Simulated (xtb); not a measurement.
**Frequency calculation, with input and output: CH$_{10}$GeSSi$_{2}$ (part 2 of 2)**

CH$_{10}$GeSSi$_{2}$; GFN2-xTB (xtb 6.7.1). The geometry was optimised with GFN2-xTB.

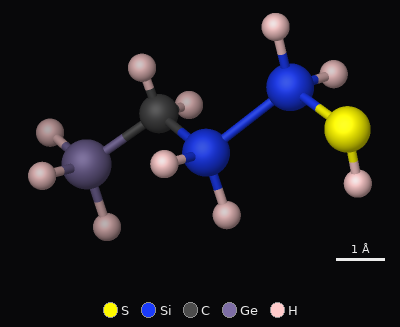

*The input geometry (ball-and-stick view, seen at a tilt). Sticks mark near contacts.*

**What the program printed, continued**
```
     #   Z          covCN         q      C6AA      α(0)
     1  16 S        1.797    -0.449   161.046    21.360
     2  14 Si       3.652     0.407    99.830    19.155
     3  14 Si       3.725     0.393    99.718    19.118
     4   6 C        3.612    -0.202    25.095     7.232
     5  32 Ge       3.782     0.095   169.813    23.389
     6   1 H        0.923     0.148     1.402     1.852
     7   1 H        0.919    -0.082     4.980     3.490
     8   1 H        0.918    -0.079     4.888     3.458
     9   1 H        0.915    -0.088     5.154     3.551
    10   1 H        0.916    -0.078     4.860     3.448
    11   1 H        0.925     0.020     2.732     2.585
    12   1 H        0.925     0.020     2.734     2.586
    13   1 H        0.939    -0.037     3.788     3.043
    14   1 H        0.938    -0.029     3.620     2.975
    15   1 H        0.939    -0.038     3.810     3.052

 Mol. C6AA /au·bohr⁶  :       4845.579018
 Mol. C8AA /au·bohr⁸  :     225361.648471
 Mol. α(0) /au        :        120.292968

Wiberg/Mayer (AO) data.
largest (>0.10) Wiberg bond orders for each atom

 ---------------------------------------------------------------------------
     #   Z sym  total        # sym  WBO       # sym  WBO       # sym  WBO
 ---------------------------------------------------------------------------
     1  16 S    1.996 --     6 H    0.960     2 Si   0.943
     2  14 Si   3.665 --     1 S    0.943     7 H    0.896     8 H    0.889
                             3 Si   0.815
     3  14 Si   3.598 --    10 H    0.892     9 H    0.891     4 C    0.879
                             2 Si   0.815
     4   6 C    3.969 --    12 H    0.968    11 H    0.968     5 Ge   0.942
Molecule has no symmetry elements
It seems to be the C1 point group
                             3 Si   0.879
     5  32 Ge   3.598 --     4 C    0.942    15 H    0.869    13 H    0.869
                            14 H    0.860
     6   1 H    0.978 --     1 S    0.960
     7   1 H    0.993 --     2 Si   0.896
     8   1 H    0.994 --     2 Si   0.889
     9   1 H    0.992 --     3 Si   0.891
    10   1 H    0.994 --     3 Si   0.892
    11   1 H    1.000 --     4 C    0.968
    12   1 H    1.000 --     4 C    0.968
    13   1 H    0.999 --     5 Ge   0.869
    14   1 H    0.997 --     5 Ge   0.860
    15   1 H    0.999 --     5 Ge   0.869
 ---------------------------------------------------------------------------

Topologies differ in total number of bonds
Writing topology from bond orders to xtbtopo.mol

molecular dipole:
                 x           y           z       tot (Debye)
 q only:        0.207      -0.533      -0.528
   full:        0.275      -0.880      -0.589       2.782
molecular quadrupole (traceless):
                xx          xy          yy          xz          yz          zz
 q only:        2.511       5.754       0.380       8.310      -8.961      -2.891
  q+dip:        3.953       8.494      -0.157      12.325     -11.982      -3.795
   full:        3.503       6.179       0.567      11.652     -10.738      -4.070

           -------------------------------------------------
          |               Frequency Printout                |
           -------------------------------------------------
 projected vibrational frequencies (cm⁻¹)
eigval :       -0.00    -0.00    -0.00    -0.00     0.00     0.00
eigval :       24.01    37.71    56.17   113.76   115.74   129.42
eigval :      150.56   329.70   415.20   432.30   447.30   478.12
eigval :      522.25   552.33   569.53   598.18   641.86   691.47
eigval :      710.08   737.53   756.03   779.36   800.43   811.19
eigval :      864.21   864.61  1004.44  1107.86  1438.48  1973.85
eigval :     2056.41  2077.93  2155.07  2188.23  2220.17  2289.74
eigval :     2469.80  2956.72  2967.19
 reduced masses (amu)
   1: 47.13   2: 50.88   3: 23.38   4: 34.15   5: 31.64   6: 52.04   7: 25.06   8: 16.10
   9: 31.13  10: 32.91  11:  2.99  12: 14.62  13: 23.04  14:  2.90  15:  6.73  16: 23.29
  17:  3.65  18: 11.83  19: 25.88  20:  1.96  21:  1.57  22: 16.17  23:  4.44  24:  3.81
  25:  6.15  26:  4.98  27: 11.15  28:  2.39  29:  4.14  30:  3.79  31:  1.69  32:  1.70
  33:  1.55  34:  3.68  35:  1.88  36:  1.38  37:  2.05  38:  2.09  39:  1.93  40:  1.79
  41:  1.95  42:  1.82  43:  1.95  44:  2.00  45:  1.52
 IR intensities (km·mol⁻¹)
   1:  0.09   2:  0.13   3:  1.27   4:  0.05   5:  0.08   6:  0.05   7:  1.59   8:  0.97
   9:  4.14  10:  5.26  11:  0.16  12: 20.34  13: 11.87  14: 37.17  15:  2.93  16: 27.90
  17: 27.91  18: 21.27  19: 58.38  20:  0.85  21: 14.18  22: 68.75  23:747.24  24:173.50
  25:175.26  26:227.86  27:196.22  28:184.67  29:243.89  30:149.98  31:101.47  32:113.75
  33:  4.08  34:105.96  35:  0.19  36:218.49  37:429.86  38:355.59  39:289.93  40:109.70
  41:402.19  42:203.10  43:119.44  44: 40.89  45: 21.59
 Raman intensities (Ä⁴*amu⁻¹)
   1:  0.00   2:  0.00   3:  0.00   4:  0.00   5:  0.00   6:  0.00   7:  0.00   8:  0.00
   9:  0.00  10:  0.00  11:  0.00  12:  0.00  13:  0.00  14:  0.00  15:  0.00  16:  0.00
  17:  0.00  18:  0.00  19:  0.00  20:  0.00  21:  0.00  22:  0.00  23:  0.00  24:  0.00
  25:  0.00  26:  0.00  27:  0.00  28:  0.00  29:  0.00  30:  0.00  31:  0.00  32:  0.00
  33:  0.00  34:  0.00  35:  0.00  36:  0.00  37:  0.00  38:  0.00  39:  0.00  40:  0.00
  41:  0.00  42:  0.00  43:  0.00  44:  0.00  45:  0.00
 output can be read by thermo (or use thermo option).
 writing <g98.out> molden fake output.
 recommended (thermochemical) frequency scaling factor: 1.0
           -------------------------------------------------
          |             Thermodynamic Functions             |
           -------------------------------------------------

c1  symmetry found (for desy threshold:  0.10E-03) used in thermo

          ...................................................
          :                      SETUP                      :
          :.................................................:
          :  # frequencies                          39      :
          :  # imaginary freq.                       0      :
          :  linear?                             false      :
          :  only rotor calc.                    false      :
          :  symmetry                               c1      :
          :  rotational number                       1      :
          :  scaling factor                  1.0000000      :
          :  rotor cutoff                   50.0000000 cm⁻¹ :
          :  imag. cutoff                  -20.0000000 cm⁻¹ :
          :.................................................:

    mode    ω/cm⁻¹     T·S(HO)/kcal·mol⁻¹    T·S(FR)/kcal·mol⁻¹   T·S(vib)
   ------------------------------------------------------------------------
       1     24.01    -1.86975 (  5.05%)    -1.27360 ( 94.95%)    -1.30371
       2     37.71    -1.60285 ( 24.44%)    -1.13999 ( 75.56%)    -1.25313
       3     56.17    -1.36771 ( 61.43%)    -1.02197 ( 38.57%)    -1.23437
       4    113.76    -0.95521 ( 96.40%)    -0.81298 (  3.60%)    -0.95009
       5    115.74    -0.94523 ( 96.63%)    -0.80787 (  3.37%)    -0.94061
       6    129.42    -0.88091 ( 97.82%)    -0.77476 (  2.18%)    -0.87860
       7    150.56    -0.79463 ( 98.80%)    -0.72996 (  1.20%)    -0.79385
   ------------------------------------------------------------------------

   temp. (K)  partition function   enthalpy   heat capacity  entropy
                                   cal/mol     cal/K/mol   cal/K/mol   J/K/mol
 298.15  VIB  0.194E+05             5330.113     31.013     33.941
         ROT  0.868E+06              888.752      2.981     30.154
         INT  0.169E+11             6218.865     33.994     64.095
         TR   0.239E+28             1481.254      4.968     41.500
         TOT                        7700.1194    38.9625   105.5945   441.8073

       T/K    H(0)-H(T)+PV         H(T)/Eh          T*S/Eh         G(T)/Eh
   ------------------------------------------------------------------------
    298.15    0.122709E-01    0.102338E+00    0.501713E-01    0.521668E-01
   ------------------------------------------------------------------------

         :::::::::::::::::::::::::::::::::::::::::::::::::::::
         ::                  THERMODYNAMIC                  ::
         :::::::::::::::::::::::::::::::::::::::::::::::::::::
         :: total free energy         -15.813809822893 Eh   ::
         ::.................................................::
         :: total energy              -15.865976650400 Eh   ::
         :: zero point energy           0.090067253802 Eh   ::
         :: G(RRHO) w/o ZPVE           -0.037900426295 Eh   ::
         :: G(RRHO) contrib.            0.052166827507 Eh   ::
         :::::::::::::::::::::::::::::::::::::::::::::::::::::

           -------------------------------------------------
          | TOTAL ENERGY              -15.865976650400 Eh   |
          | TOTAL ENTHALPY            -15.763638475312 Eh   |
          | TOTAL FREE ENERGY         -15.813809822893 Eh   |
          | GRADIENT NORM               0.000043514718 Eh/α |
          | HOMO-LUMO GAP               3.904462259274 eV   |
           -------------------------------------------------

------------------------------------------------------------------------
------------------------------------------------------------------------
 total:
 *  cpu-time:     0 d,  0 h,  0 min,  1.575 sec
 * ratio c/w:     0.998 speedup
 SCF:
 *  cpu-time:     0 d,  0 h,  0 min,  0.024 sec
 * ratio c/w:     0.997 speedup
 analytical hessian:
 *  cpu-time:     0 d,  0 h,  0 min,  1.533 sec
 * ratio c/w:     0.999 speedup
```

**Standard error**
```
normal termination of xtb
```

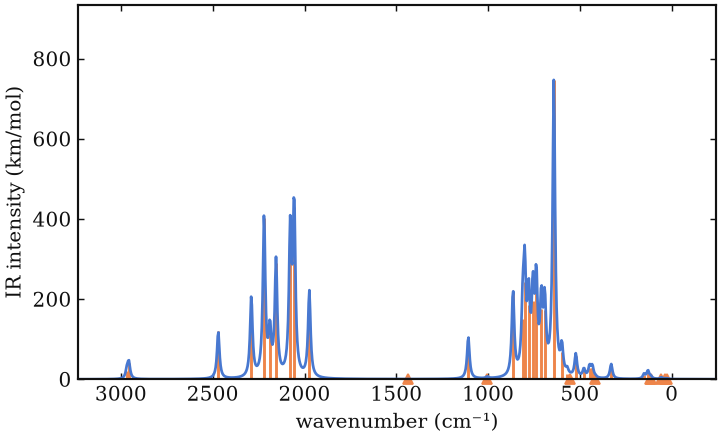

*Harmonic infrared spectrum, unscaled: sticks (degenerate modes added up, dark ones marked on the axis) with a Lorentzian envelope of 16 cm⁻¹ full width, scaled to the tallest stick.*

39 modes from 24 to 2967 cm⁻¹, none imaginary. The strongest line is at 642 cm⁻¹ (747 km/mol).

The run was set up as follows.

**The input (struc.xyz)**
```
15

S     -2.36089     2.29562     2.39205
Si    -1.39608     0.42123     1.92652
Si    -0.10390     0.66032     0.01897
C      0.68157    -1.03033    -0.35295
Ge     1.78217    -1.01426    -1.97766
H     -2.95354     2.47080     1.22124
H     -0.68966     0.17560     3.17933
H     -2.48457    -0.55819     1.85209
H     -0.90446     1.07355    -1.14811
H      0.96548     1.66023     0.15637
H     -0.09718    -1.78541    -0.46363
H      1.30019    -1.34407     0.48832
H      2.90045    -0.02979    -1.86684
H      2.38944    -2.35731    -2.25067
H      0.97096    -0.63799    -3.17500
```

**File .CHRG**
```
0
```

**File .UHF**
```
0
```

**File detailed.inp**
```
$symmetry
   desy=0.0001
$end
```

Launch command:
```bash
xtb struc.xyz -I detailed.inp --hess > out.txt 2> xtb.err
```

**Summary**

- outcome: converged
- electrons treated: 32
- total energy: −15.865977 hartree
- dispersion energy: −0.011380 hartree
- basis functions: 54
- HOMO: −10.12 eV
- LUMO: −6.21 eV
- zero-point energy: 0.090067 hartree
- dipole moment: 2.78 D
- wavenumbers, lowest and highest: 24 and 2967 cm⁻¹
- hardware: 1 thread of Intel Xeon @ 2.70GHz, 189 GiB of memory available, shared host
- wall time: 1.6 s
- peak memory: 0.071 GiB

**Remarks**

Settings noted for this run: method = gfn2-xtb; task = frequencies; x = {"symmetry_threshold": 0.0001}; geo = {"prev": "A"}.
